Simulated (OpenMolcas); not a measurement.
# One shape, several levels: CH5NS (SMILES NCS)

Wanted: a comparison of 3 runs (B3LYP/6-31G*, M06-2X/def2-TZVP, CISD/MIDI) of CH5NS. 

The results are computed with OpenMolcas 26.06.

11 further runs of the same task are left out: 5 that didn't finish, 6 set aside as unsound or not needed.

## (1) Starting point

CH5NS has 8 atoms, charge 0, and is taken as a singlet. As SMILES, `NCS`. Geometry: relaxed at GFN2-xTB. This is one conformer, not always the lowest.

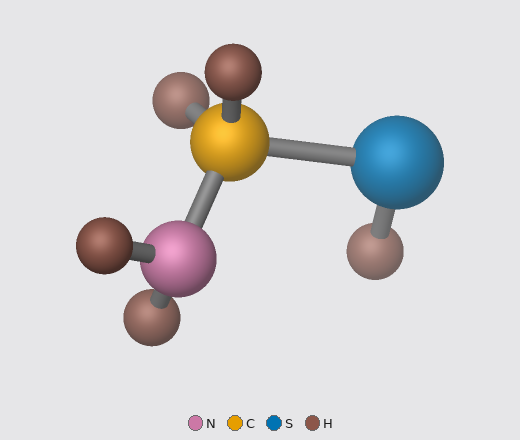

The structure, seen from a chosen angle (nitrogen pink, carbon amber, sulfur blue, hydrogen brown).

## (2) Energy and forces at B3LYP/6-31G(d) (Cartesian functions) (run 1)

input.xyz

```xyz
8

N     -0.791970     0.673660    -0.128630
C      0.532760     0.147330    -0.007460
S      0.577960    -1.212080     1.232110
H     -0.801430     1.629490    -0.453980
H     -1.379080     0.102270    -0.723110
H      1.199210     0.904320     0.405300
H      0.967320    -0.256650    -0.932170
H     -0.304770    -1.988340     0.607940
```

mol.input

```
&GATEWAY
 BasLib
 $CurrDir
 Coord
 input.xyz
 Basis
 6-31Gs
 Group
 NoSym

&SEWARD
 GridInput
 Grid=UltraFine
 End of Grid

&SCF
 KSDFT
 B3LYP
 Thresholds
 1e-10 1e-07 1e-07 1e-05
 PrOrbitals
 1 2

&ALASKA
```

The basis set 6-31G* is read from a file made from the Basis Set Exchange's data (not shown).

Command:

```console
export MOLCAS_MEM=1860
pymolcas mol.input > mol.log
```

Output:

```text
--- Start Module: gateway ---
[...]
--- Stop Module: gateway /rc=_RC_ALL_IS_WELL_ ---
[...]
      Basis functions           59
[...]
--- Start Module: scf ---
[...]
       Convergence after  13 Iterations
[...]
::    Total KS-DFT energy                            -494.0344256538
[...]
      Total spin, S                                     0.0000000000
[...]
      Total electronic charge=   34.000000
      Total            charge=   -0.000000
[...]
      Dipole Moment (debye):
      Origin of the operator (angstrom)=    0.2136   -0.4310    0.5776
                   X= -4.8402E-01               Y=  1.0167E+00               Z= -2.7827E+00           Total=  3.0019E+00
      Quadrupole Moment (debye*angstrom):
[...]
--- Stop Module: scf /rc=_RC_ALL_IS_WELL_ ---
[...]
--- Start Module: alaska ---
[...]
 *              Molecular gradients               *
 **************************************************
  Irreducible representation: a
 ------------------------------------------------------------------------------------------
                              X                       Y                       Z
 ------------------------------------------------------------------------------------------
  N1                7.03407813880652E-03   -5.25443360657007E-03   -3.77323234516858E-03
  C2               -7.40920673075962E-04    7.70859758086040E-03   -9.08663091063744E-05
  S3               -1.08761845647747E-02    4.02109131295347E-04   -1.10909552067824E-02
  H4                4.93980765667090E-04   -4.05197002339319E-03    4.51682081232230E-03
  H5                1.35978919284518E-03   -3.31035819779224E-04    2.97886379806389E-03
  H6               -1.64582429481896E-03   -1.94270925267359E-03    1.36433816093007E-03
  H7               -2.08843991468455E-03   -3.03847602943441E-03    8.81594753343151E-04
  H8                6.46352135005079E-03    6.50791801963990E-03    5.21343633638605E-03
[...]
--- Stop Module: alaska /rc=_RC_ALL_IS_WELL_ ---
[...]
```

Wall time 18 s (1 thread of Arm Neoverse V2, shared host); peak memory 0.39 GiB.

## (3) Energy and forces at M06-2X/def2-TZVP (run 2)

calc.input

```
* CH5NS Kohn-Sham DFT
>>> EXPORT MOLCAS_PRINT=2

&GATEWAY
  BASLIB=$CurrDir
  COORD
  8
  angstrom
  N       -0.791970       0.673660      -0.128630
  C        0.532760       0.147330      -0.007460
  S        0.577960      -1.212080       1.232110
  H       -0.801430       1.629490      -0.453980
  H       -1.379080       0.102270      -0.723110
  H        1.199210       0.904320       0.405300
  H        0.967320      -0.256650      -0.932170
  H       -0.304770      -1.988340       0.607940
  BASIS=def2-TZVP
  GROUP=NoSym

&SEWARD
  GRIDINPUT
  Grid=UltraFine
  End of Grid

&SCF
  KSDFT=M062X
  THRESHOLDS=1e-10 1e-07 1e-07 1e-05
  PRORBITALS=1 2

&ALASKA
```

The basis set def2-TZVP is read from a file made from the Basis Set Exchange's data (not shown).

Command:

```console
export MOLCAS_MEM=1860
pymolcas calc.input > calc.log
```

Output:

```text
--- Start Module: gateway ---
[...]
--- Stop Module: gateway /rc=_RC_ALL_IS_WELL_ ---
[...]
      Basis functions          129
[...]
--- Start Module: scf ---
[...]
       Convergence after  14 Iterations
[...]
::    Total KS-DFT energy                            -494.0274089089
[...]
      Total spin, S                                     0.0000000000
[...]
      Total electronic charge=   34.000000
      Total            charge=   -0.000000
[...]
      Dipole Moment (debye):
      Origin of the operator (angstrom)=    0.2136   -0.4310    0.5776
                   X= -3.7162E-01               Y=  9.7192E-01               Z= -2.5302E+00           Total=  2.7358E+00
      Quadrupole Moment (debye*angstrom):
[...]
--- Stop Module: scf /rc=_RC_ALL_IS_WELL_ ---
[...]
--- Start Module: alaska ---
[...]
 *              Molecular gradients               *
 **************************************************
  Irreducible representation: a
 ------------------------------------------------------------------------------------------
                              X                       Y                       Z
 ------------------------------------------------------------------------------------------
  N1                6.09738589283193E-03   -4.63694839519979E-03    1.38584578543544E-03
  C2               -3.47150081494307E-03    1.23982213211153E-02   -3.83911248264823E-03
  S3               -5.55525864859341E-03   -4.36049917757586E-03   -7.28264453508487E-04
  H4                4.42184163154724E-04   -2.13200656824952E-04    2.32138778071644E-03
  H5               -7.30309167656262E-04   -2.05290883244413E-03   -3.11021642558362E-04
  H6                2.66176419517095E-04    6.63033131995228E-04    1.68239579484619E-03
  H7                8.37615168846062E-04   -4.16988282019859E-03   -3.01955906496643E-03
  H8                2.11370698684066E-03    2.37218542913320E-03    2.50832828272696E-03
[...]
--- Stop Module: alaska /rc=_RC_ALL_IS_WELL_ ---
[...]
```

Wall time 86 s (1 thread of Arm Neoverse V2, shared host); peak memory 0.89 GiB.

## (4) The energy at CISD/MIDI (run 3)

run.input

```
* CH5NS CISD
>>> EXPORT MOLCAS_PRINT=2

&GATEWAY
  BasLib=$CurrDir
  Coord
  8
  angstrom
  N       -0.791970       0.673660      -0.128630
  C        0.532760       0.147330      -0.007460
  S        0.577960      -1.212080       1.232110
  H       -0.801430       1.629490      -0.453980
  H       -1.379080       0.102270      -0.723110
  H        1.199210       0.904320       0.405300
  H        0.967320      -0.256650      -0.932170
  H       -0.304770      -1.988340       0.607940
  Basis=MIDI
  Group=NoSym

&SEWARD

&SCF
  PrOrbitals=1 2

&MOTRA
  Frozen=7

&GUGA
  Electrons=20
  Spin=1
  Inactive=10
  Active=0
  CIAll=1

&CPF
  SDCI
```

The basis set MIDI is read from a file made from the Basis Set Exchange's data (not shown).

Command:

```console
export MOLCAS_MEM=1860
pymolcas run.input > run.log
```

Output:

```text
--- Start Module: gateway ---
[...]
--- Stop Module: gateway /rc=_RC_ALL_IS_WELL_ ---
[...]
      Basis functions           41
[...]
       Convergence after  10 Iterations
[...]
::    Total SCF energy                               -490.1879089859
[...]
      Total spin, S                                     0.0000000000
[...]
      *** WARNING: Default frozen orbitals is overwritten by user input.
      *** Default values:   7
[...]
--- Start Module: guga ---
[...]
--- Stop Module: guga /rc=_RC_ALL_IS_WELL_ ---
--- Start Module: cpf ---
[...]
      Active orbitals                            0       0
[...]
      Spin quantum number                      0.0
[...]
     FINAL CI ENERGY          -490.42859847
     FINAL CORRELATION ENERGY   -0.24068949  REFERENCE ENERGY    -490.18790899
[...]
     REL. CI ENERGY           -490.42859847
[...]
      Total electronic charge=   34.000000
      Total            charge=    0.000000
[...]
      Dipole Moment (debye):
      Origin of the operator (angstrom)=    0.2136   -0.4310    0.5776
                   X= -5.6288E-01               Y=  1.0184E+00               Z= -3.5221E+00           Total=  3.7093E+00
      Quadrupole Moment (debye*angstrom):
[...]
--- Stop Module: cpf /rc=_RC_ALL_IS_WELL_ ---
[...]
```

Run time: 1.9 s. Hardware: 1 thread of Arm Neoverse V2, shared host; peak memory 0.37 GiB.

## (5) All runs side by side

| run | level | Cartesian functions | task | energy (Eh) | dipole moment (D) of the reference | HOMO energy (eV) | LUMO energy (eV) | wall time |
| --- | --- | --- | --- | --- | --- | --- | --- | --- |
| 1 | B3LYP/6-31G* (Cartesian functions) | yes | gradient | -494.034426 | 3.00 | -6.23 | 0.93 | 18 s |
| 2 | M06-2X/def2-TZVP | no | gradient | -494.027409 | 2.74 | -7.91 | 1.22 | 86 s |
| 3 | CISD/MIDI | no | energy | -490.428598 | 3.94 | -9.84 | 5.44 | 1.9 s |

## (6) Results

```
                                          quantity          value
                               run 3: total energy  -490.42860 Eh
         run 3: dipole moment (mean-field density)         3.94 D
        run 3: HOMO energy (Hartree–Fock orbitals)       -9.84 eV
        run 3: LUMO energy (Hartree–Fock orbitals)        5.44 eV
      run 3: HOMO–LUMO gap (Hartree–Fock orbitals)       15.27 eV
run 3: correlation energy (7 core orbitals frozen)     -240.7 mEh
```

What this shows: Totals of different functionals can't be ranked against each other. All runs together took 1.8 min, the longest 86 s.
